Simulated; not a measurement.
**Run report: ZrCl₄F, molecular dynamics (part 1 of 3)**

The run: molecular dynamics of ZrCl₄F, multiplicity 2. Method and program: UHF/def2-SVP.

It belongs to a series of runs on one base structure; here: dynamics from the highest image of the converged band. Figures and captions count atoms from 1; the log counts them from 0 in places.

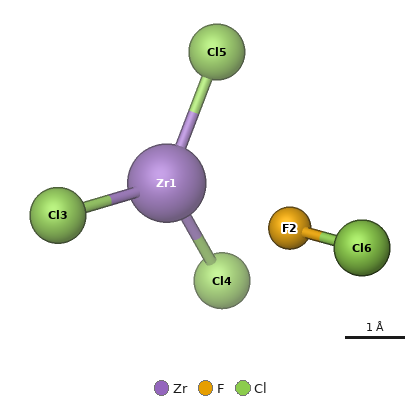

*The structure as given in the input (ball-and-stick view, seen at a tilt; atoms are numbered from 1 in the order of the input). Sticks mark near contacts.*

Bond lengths as drawn: Cl–F 1.62 Å and Cl–Zr 2.38 Å.

**The input**
```yaml
crystal:
  periodic: [false, false, false]
  atoms:
    - { symbol: Zr, position_ang: [0.020972, 0.0, -0.682615] }
    - { symbol: F, position_ang: [0.060369, -1.0e-06, 2.477412] }
    - { symbol: Cl, position_ang: [2.400383, 0.0, -0.80479] }
    - { symbol: Cl, position_ang: [-1.170788, 2.06372, -0.667544] }
    - { symbol: Cl, position_ang: [-1.170787, -2.063721, -0.667546] }
    - { symbol: Cl, position_ang: [-0.13755, 1.0e-06, 4.087483] }
magnetization:
  spin_polarized: true
  initial_magnetization: 1
basis:
  gaussian: { orbitals: def2-SVP }
hamiltonian:
  xc: hf
md:
  timestep: 0.5
  n_steps: 200
  ensemble: nve
  temperature: 100.0
  initial_velocities: maxwell_boltzmann
  seed: 9825
```

Machine: 4 threads of Arm Neoverse V1, 24 GiB of memory available, shared host.

Launched with:
```bash
dft run input.yaml --threads 4 --pin off --max-ram 5120MiB --backend cpu --events-out ev --progress --plain --runs-dir out
```

**The program's output**
```
Engine: dft, aarch64-unknown-linux-gnu
Functional definition: HF
  exchange = exact_x
  correlation = 0
1168 factors; integrals over basis functions are off by at most 3.0e-4 eV
mean field evaluation 1: about -53963.4579 eV, gradient 2.8e1 eV
mean field evaluation 2: about -53963.5902 eV, gradient 2.8e1 eV
mean field evaluation 4: about -53971.5939 eV, gradient 8.6e0 eV
mean field evaluation 8: about -53972.5238 eV, gradient 6.1e-1 eV
mean field evaluation 16: about -53972.5544 eV, gradient 5.2e-5 eV
mean field evaluation 32: about -53971.8455 eV, gradient 2.4e0 eV
mean field evaluation 64: about -53972.1276 eV, gradient 4.5e0 eV
mean field evaluation 96: about -53964.5476 eV, gradient 2.3e1 eV
mean field evaluation 128: about -53970.1092 eV, gradient 2.3e0 eV
mean field evaluation 160: about -53967.3018 eV, gradient 1.2e1 eV
mean field evaluation 192: about -53965.8858 eV, gradient 7.7e0 eV
mean field -53972.55441396 eV, -1983.4547908017 hartree, gradient 2.5e-5 eV, S^2 0.754994; 3 other end points of the search recorded, 0 dependent functions left out
the calculation of the forces begins
reference -53972.55441396 eV, -1983.4547908017 hartree; 45, 44 occupied and 72, 73 virtual orbitals, 1168 factors
md step     0: t =     0.00 fs  T =   100.0 K  F+E_penalty+E_count = -53972.55441396 eV  E_kin = 0.051704 eV  conserved = -53972.50270996 eV  (313 SCF iters)
these checks for a lower state are left out or cut short: starts, cluster_reference, orbital_swaps, neighbouring_geometries, increment
1168 factors; integrals over basis functions are off by at most 3.0e-4 eV
mean field -53972.55417204 eV, -1983.4547819113 hartree, gradient 2.4e-5 eV, S^2 0.754981; 0 other end points of the search recorded, 0 dependent functions left out
the calculation of the forces begins
reference -53972.55417204 eV, -1983.4547819113 hartree; 45, 44 occupied and 72, 73 virtual orbitals, 1168 factors
md step     1: t =     0.50 fs  T =    99.5 K  F+E_penalty+E_count = -53972.55417204 eV  E_kin = 0.051462 eV  conserved = -53972.50271029 eV  (64 SCF iters)
[... from here on the SCF iterations and repeated set-up lines of each step are left out, up to the last step ...]
md step     2: t =     1.00 fs  T =    98.2 K  F+E_penalty+E_count = -53972.55345791 eV  E_kin = 0.050748 eV  conserved = -53972.50270982 eV  (64 SCF iters)
md step     3: t =     1.50 fs  T =    95.9 K  F+E_penalty+E_count = -53972.55228183 eV  E_kin = 0.049573 eV  conserved = -53972.50270850 eV  (64 SCF iters)
md step     4: t =     2.00 fs  T =    92.8 K  F+E_penalty+E_count = -53972.55066710 eV  E_kin = 0.047961 eV  conserved = -53972.50270632 eV  (64 SCF iters)
md step     5: t =     2.50 fs  T =    88.9 K  F+E_penalty+E_count = -53972.54865007 eV  E_kin = 0.045947 eV  conserved = -53972.50270342 eV  (65 SCF iters)
md step     6: t =     3.00 fs  T =    84.3 K  F+E_penalty+E_count = -53972.54627947 eV  E_kin = 0.043580 eV  conserved = -53972.50269977 eV  (65 SCF iters)
md step     7: t =     3.50 fs  T =    79.1 K  F+E_penalty+E_count = -53972.54361574 eV  E_kin = 0.040920 eV  conserved = -53972.50269546 eV  (60 SCF iters)
md step     8: t =     4.00 fs  T =    73.6 K  F+E_penalty+E_count = -53972.54072961 eV  E_kin = 0.038039 eV  conserved = -53972.50269059 eV  (61 SCF iters)
md step     9: t =     4.50 fs  T =    67.7 K  F+E_penalty+E_count = -53972.53770027 eV  E_kin = 0.035015 eV  conserved = -53972.50268533 eV  (64 SCF iters)
md step    10: t =     5.00 fs  T =    61.8 K  F+E_penalty+E_count = -53972.53461307 eV  E_kin = 0.031933 eV  conserved = -53972.50267982 eV  (61 SCF iters)
md step    11: t =     5.50 fs  T =    55.9 K  F+E_penalty+E_count = -53972.53155689 eV  E_kin = 0.028883 eV  conserved = -53972.50267426 eV  (61 SCF iters)
md step    12: t =     6.00 fs  T =    50.2 K  F+E_penalty+E_count = -53972.52862124 eV  E_kin = 0.025952 eV  conserved = -53972.50266884 eV  (59 SCF iters)
md step    13: t =     6.50 fs  T =    44.9 K  F+E_penalty+E_count = -53972.52589317 eV  E_kin = 0.023229 eV  conserved = -53972.50266375 eV  (59 SCF iters)
md step    14: t =     7.00 fs  T =    40.2 K  F+E_penalty+E_count = -53972.52345414 eV  E_kin = 0.020795 eV  conserved = -53972.50265920 eV  (58 SCF iters)
md step    15: t =     7.50 fs  T =    36.2 K  F+E_penalty+E_count = -53972.52137696 eV  E_kin = 0.018722 eV  conserved = -53972.50265535 eV  (58 SCF iters)
md step    16: t =     8.00 fs  T =    33.0 K  F+E_penalty+E_count = -53972.51972308 eV  E_kin = 0.017071 eV  conserved = -53972.50265236 eV  (56 SCF iters)
md step    17: t =     8.50 fs  T =    30.7 K  F+E_penalty+E_count = -53972.51854013 eV  E_kin = 0.015890 eV  conserved = -53972.50265036 eV  (58 SCF iters)
md step    18: t =     9.00 fs  T =    29.4 K  F+E_penalty+E_count = -53972.51786014 eV  E_kin = 0.015211 eV  conserved = -53972.50264942 eV  (57 SCF iters)
md step    19: t =     9.50 fs  T =    29.1 K  F+E_penalty+E_count = -53972.51769820 eV  E_kin = 0.015049 eV  conserved = -53972.50264958 eV  (57 SCF iters)
md step    20: t =    10.00 fs  T =    29.8 K  F+E_penalty+E_count = -53972.51805193 eV  E_kin = 0.015401 eV  conserved = -53972.50265082 eV  (56 SCF iters)
md step    21: t =    10.50 fs  T =    31.4 K  F+E_penalty+E_count = -53972.51890167 eV  E_kin = 0.016249 eV  conserved = -53972.50265310 eV  (58 SCF iters)
md step    22: t =    11.00 fs  T =    34.0 K  F+E_penalty+E_count = -53972.52021127 eV  E_kin = 0.017555 eV  conserved = -53972.50265630 eV  (58 SCF iters)
md step    23: t =    11.50 fs  T =    37.3 K  F+E_penalty+E_count = -53972.52192962 eV  E_kin = 0.019269 eV  conserved = -53972.50266030 eV  (57 SCF iters)
md step    24: t =    12.00 fs  T =    41.2 K  F+E_penalty+E_count = -53972.52399278 eV  E_kin = 0.021328 eV  conserved = -53972.50266495 eV  (59 SCF iters)
md step    25: t =    12.50 fs  T =    45.8 K  F+E_penalty+E_count = -53972.52632651 eV  E_kin = 0.023656 eV  conserved = -53972.50267004 eV  (59 SCF iters)
md step    26: t =    13.00 fs  T =    50.6 K  F+E_penalty+E_count = -53972.52884914 eV  E_kin = 0.026174 eV  conserved = -53972.50267539 eV  (59 SCF iters)
md step    27: t =    13.50 fs  T =    55.7 K  F+E_penalty+E_count = -53972.53147468 eV  E_kin = 0.028794 eV  conserved = -53972.50268081 eV  (62 SCF iters)
md step    28: t =    14.00 fs  T =    60.8 K  F+E_penalty+E_count = -53972.53411589 eV  E_kin = 0.031430 eV  conserved = -53972.50268609 eV  (61 SCF iters)
md step    29: t =    14.50 fs  T =    65.8 K  F+E_penalty+E_count = -53972.53668736 eV  E_kin = 0.033996 eV  conserved = -53972.50269108 eV  (62 SCF iters)
md step    30: t =    15.00 fs  T =    70.4 K  F+E_penalty+E_count = -53972.53910822 eV  E_kin = 0.036413 eV  conserved = -53972.50269560 eV  (64 SCF iters)
md step    31: t =    15.50 fs  T =    74.7 K  F+E_penalty+E_count = -53972.54130470 eV  E_kin = 0.038605 eV  conserved = -53972.50269952 eV  (61 SCF iters)
md step    32: t =    16.00 fs  T =    78.3 K  F+E_penalty+E_count = -53972.54321213 eV  E_kin = 0.040509 eV  conserved = -53972.50270275 eV  (62 SCF iters)
md step    33: t =    16.50 fs  T =    81.4 K  F+E_penalty+E_count = -53972.54477663 eV  E_kin = 0.042071 eV  conserved = -53972.50270521 eV  (62 SCF iters)
md step    34: t =    17.00 fs  T =    83.6 K  F+E_penalty+E_count = -53972.54595629 eV  E_kin = 0.043249 eV  conserved = -53972.50270694 eV  (63 SCF iters)
md step    35: t =    17.50 fs  T =    85.1 K  F+E_penalty+E_count = -53972.54672161 eV  E_kin = 0.044014 eV  conserved = -53972.50270784 eV  (62 SCF iters)
md step    36: t =    18.00 fs  T =    85.8 K  F+E_penalty+E_count = -53972.54705604 eV  E_kin = 0.044348 eV  conserved = -53972.50270790 eV  (62 SCF iters)
md step    37: t =    18.50 fs  T =    85.6 K  F+E_penalty+E_count = -53972.54695567 eV  E_kin = 0.044248 eV  conserved = -53972.50270720 eV  (61 SCF iters)
md step    38: t =    19.00 fs  T =    84.6 K  F+E_penalty+E_count = -53972.54642863 eV  E_kin = 0.043723 eV  conserved = -53972.50270579 eV  (62 SCF iters)
md step    39: t =    19.50 fs  T =    82.8 K  F+E_penalty+E_count = -53972.54549434 eV  E_kin = 0.042791 eV  conserved = -53972.50270378 eV  (62 SCF iters)
md step    40: t =    20.00 fs  T =    80.2 K  F+E_penalty+E_count = -53972.54418228 eV  E_kin = 0.041481 eV  conserved = -53972.50270122 eV  (64 SCF iters)
md step    41: t =    20.50 fs  T =    77.0 K  F+E_penalty+E_count = -53972.54253077 eV  E_kin = 0.039833 eV  conserved = -53972.50269821 eV  (63 SCF iters)
md step    42: t =    21.00 fs  T =    73.3 K  F+E_penalty+E_count = -53972.54058555 eV  E_kin = 0.037891 eV  conserved = -53972.50269485 eV  (63 SCF iters)
md step    43: t =    21.50 fs  T =    69.1 K  F+E_penalty+E_count = -53972.53839830 eV  E_kin = 0.035707 eV  conserved = -53972.50269123 eV  (62 SCF iters)
md step    44: t =    22.00 fs  T =    64.5 K  F+E_penalty+E_count = -53972.53602509 eV  E_kin = 0.033338 eV  conserved = -53972.50268744 eV  (63 SCF iters)
md step    45: t =    22.50 fs  T =    59.6 K  F+E_penalty+E_count = -53972.53352493 eV  E_kin = 0.030841 eV  conserved = -53972.50268357 eV  (63 SCF iters)
md step    46: t =    23.00 fs  T =    54.7 K  F+E_penalty+E_count = -53972.53095830 eV  E_kin = 0.028279 eV  conserved = -53972.50267971 eV  (63 SCF iters)
md step    47: t =    23.50 fs  T =    49.7 K  F+E_penalty+E_count = -53972.52838580 eV  E_kin = 0.025710 eV  conserved = -53972.50267594 eV  (64 SCF iters)
md step    48: t =    24.00 fs  T =    44.9 K  F+E_penalty+E_count = -53972.52586680 eV  E_kin = 0.023195 eV  conserved = -53972.50267227 eV  (64 SCF iters)
md step    49: t =    24.50 fs  T =    40.2 K  F+E_penalty+E_count = -53972.52345853 eV  E_kin = 0.020790 eV  conserved = -53972.50266891 eV  (64 SCF iters)
md step    50: t =    25.00 fs  T =    35.9 K  F+E_penalty+E_count = -53972.52121462 eV  E_kin = 0.018549 eV  conserved = -53972.50266580 eV  (62 SCF iters)
md step    51: t =    25.50 fs  T =    32.0 K  F+E_penalty+E_count = -53972.51918454 eV  E_kin = 0.016522 eV  conserved = -53972.50266302 eV  (62 SCF iters)
md step    52: t =    26.00 fs  T =    28.5 K  F+E_penalty+E_count = -53972.51741263 eV  E_kin = 0.014752 eV  conserved = -53972.50266060 eV  (60 SCF iters)
md step    53: t =    26.50 fs  T =    25.7 K  F+E_penalty+E_count = -53972.51593749 eV  E_kin = 0.013279 eV  conserved = -53972.50265859 eV  (65 SCF iters)
md step    54: t =    27.00 fs  T =    23.5 K  F+E_penalty+E_count = -53972.51479138 eV  E_kin = 0.012134 eV  conserved = -53972.50265700 eV  (64 SCF iters)
md step    55: t =    27.50 fs  T =    21.9 K  F+E_penalty+E_count = -53972.51399978 eV  E_kin = 0.011344 eV  conserved = -53972.50265586 eV  (65 SCF iters)
md step    56: t =    28.00 fs  T =    21.1 K  F+E_penalty+E_count = -53972.51358104 eV  E_kin = 0.010926 eV  conserved = -53972.50265518 eV  (64 SCF iters)
md step    57: t =    28.50 fs  T =    21.1 K  F+E_penalty+E_count = -53972.51354617 eV  E_kin = 0.010891 eV  conserved = -53972.50265496 eV  (63 SCF iters)
md step    58: t =    29.00 fs  T =    21.7 K  F+E_penalty+E_count = -53972.51389864 eV  E_kin = 0.011243 eV  conserved = -53972.50265522 eV  (64 SCF iters)
md step    59: t =    29.50 fs  T =    23.2 K  F+E_penalty+E_count = -53972.51463437 eV  E_kin = 0.011978 eV  conserved = -53972.50265595 eV  (63 SCF iters)
md step    60: t =    30.00 fs  T =    25.3 K  F+E_penalty+E_count = -53972.51574175 eV  E_kin = 0.013085 eV  conserved = -53972.50265715 eV  (63 SCF iters)
md step    61: t =    30.50 fs  T =    28.1 K  F+E_penalty+E_count = -53972.51720179 eV  E_kin = 0.014543 eV  conserved = -53972.50265879 eV  (66 SCF iters)
md step    62: t =    31.00 fs  T =    31.6 K  F+E_penalty+E_count = -53972.51898834 eV  E_kin = 0.016327 eV  conserved = -53972.50266086 eV  (62 SCF iters)
md step    63: t =    31.50 fs  T =    35.6 K  F+E_penalty+E_count = -53972.52106840 eV  E_kin = 0.018405 eV  conserved = -53972.50266333 eV  (66 SCF iters)
md step    64: t =    32.00 fs  T =    40.1 K  F+E_penalty+E_count = -53972.52340259 eV  E_kin = 0.020736 eV  conserved = -53972.50266617 eV  (62 SCF iters)
md step    65: t =    32.50 fs  T =    45.0 K  F+E_penalty+E_count = -53972.52594567 eV  E_kin = 0.023276 eV  conserved = -53972.50266935 eV  (66 SCF iters)
md step    66: t =    33.00 fs  T =    50.2 K  F+E_penalty+E_count = -53972.52864723 eV  E_kin = 0.025974 eV  conserved = -53972.50267281 eV  (62 SCF iters)
md step    67: t =    33.50 fs  T =    55.7 K  F+E_penalty+E_count = -53972.53145246 eV  E_kin = 0.028776 eV  conserved = -53972.50267651 eV  (64 SCF iters)
md step    68: t =    34.00 fs  T =    61.2 K  F+E_penalty+E_count = -53972.53430305 eV  E_kin = 0.031623 eV  conserved = -53972.50268042 eV  (63 SCF iters)
md step    69: t =    34.50 fs  T =    66.6 K  F+E_penalty+E_count = -53972.53713812 eV  E_kin = 0.034454 eV  conserved = -53972.50268438 eV  (65 SCF iters)
md step    70: t =    35.00 fs  T =    72.0 K  F+E_penalty+E_count = -53972.53989559 eV  E_kin = 0.037207 eV  conserved = -53972.50268836 eV  (63 SCF iters)
md step    71: t =    35.50 fs  T =    77.0 K  F+E_penalty+E_count = -53972.54251327 eV  E_kin = 0.039821 eV  conserved = -53972.50269228 eV  (63 SCF iters)
md step    72: t =    36.00 fs  T =    81.7 K  F+E_penalty+E_count = -53972.54493027 eV  E_kin = 0.042234 eV  conserved = -53972.50269604 eV  (63 SCF iters)
md step    73: t =    36.50 fs  T =    85.9 K  F+E_penalty+E_count = -53972.54708842 eV  E_kin = 0.044389 eV  conserved = -53972.50269956 eV  (63 SCF iters)
md step    74: t =    37.00 fs  T =    89.4 K  F+E_penalty+E_count = -53972.54893381 eV  E_kin = 0.046231 eV  conserved = -53972.50270273 eV  (63 SCF iters)
md step    75: t =    37.50 fs  T =    92.3 K  F+E_penalty+E_count = -53972.55041826 eV  E_kin = 0.047713 eV  conserved = -53972.50270546 eV  (63 SCF iters)
md step    76: t =    38.00 fs  T =    94.4 K  F+E_penalty+E_count = -53972.55150087 eV  E_kin = 0.048793 eV  conserved = -53972.50270765 eV  (63 SCF iters)
md step    77: t =    38.50 fs  T =    95.6 K  F+E_penalty+E_count = -53972.55214944 eV  E_kin = 0.049440 eV  conserved = -53972.50270922 eV  (63 SCF iters)
md step    78: t =    39.00 fs  T =    96.0 K  F+E_penalty+E_count = -53972.55234183 eV  E_kin = 0.049632 eV  conserved = -53972.50271010 eV  (64 SCF iters)
md step    79: t =    39.50 fs  T =    95.5 K  F+E_penalty+E_count = -53972.55206701 eV  E_kin = 0.049357 eV  conserved = -53972.50271016 eV  (64 SCF iters)
md step    80: t =    40.00 fs  T =    94.0 K  F+E_penalty+E_count = -53972.55132623 eV  E_kin = 0.048617 eV  conserved = -53972.50270944 eV  (64 SCF iters)
md step    81: t =    40.50 fs  T =    91.7 K  F+E_penalty+E_count = -53972.55013344 eV  E_kin = 0.047426 eV  conserved = -53972.50270794 eV  (60 SCF iters)
md step    82: t =    41.00 fs  T =    88.6 K  F+E_penalty+E_count = -53972.54851552 eV  E_kin = 0.045810 eV  conserved = -53972.50270561 eV  (63 SCF iters)
md step    83: t =    41.50 fs  T =    84.7 K  F+E_penalty+E_count = -53972.54651232 eV  E_kin = 0.043810 eV  conserved = -53972.50270251 eV  (63 SCF iters)
md step    84: t =    42.00 fs  T =    80.2 K  F+E_penalty+E_count = -53972.54417597 eV  E_kin = 0.041477 eV  conserved = -53972.50269868 eV  (62 SCF iters)
md step    85: t =    42.50 fs  T =    75.2 K  F+E_penalty+E_count = -53972.54156988 eV  E_kin = 0.038876 eV  conserved = -53972.50269422 eV  (59 SCF iters)
md step    86: t =    43.00 fs  T =    69.8 K  F+E_penalty+E_count = -53972.53876715 eV  E_kin = 0.036078 eV  conserved = -53972.50268926 eV  (58 SCF iters)
md step    87: t =    43.50 fs  T =    64.1 K  F+E_penalty+E_count = -53972.53584866 eV  E_kin = 0.033165 eV  conserved = -53972.50268395 eV  (57 SCF iters)
md step    88: t =    44.00 fs  T =    58.5 K  F+E_penalty+E_count = -53972.53290058 eV  E_kin = 0.030222 eV  conserved = -53972.50267845 eV  (58 SCF iters)
md step    89: t =    44.50 fs  T =    52.9 K  F+E_penalty+E_count = -53972.53001166 eV  E_kin = 0.027339 eV  conserved = -53972.50267296 eV  (59 SCF iters)
md step    90: t =    45.00 fs  T =    47.6 K  F+E_penalty+E_count = -53972.52727027 eV  E_kin = 0.024603 eV  conserved = -53972.50266767 eV  (59 SCF iters)
```

The run behind this (6 atoms in its input) took 8.2 min on 4 threads of Arm Neoverse V1. The machine was shared, and the program was a development build.
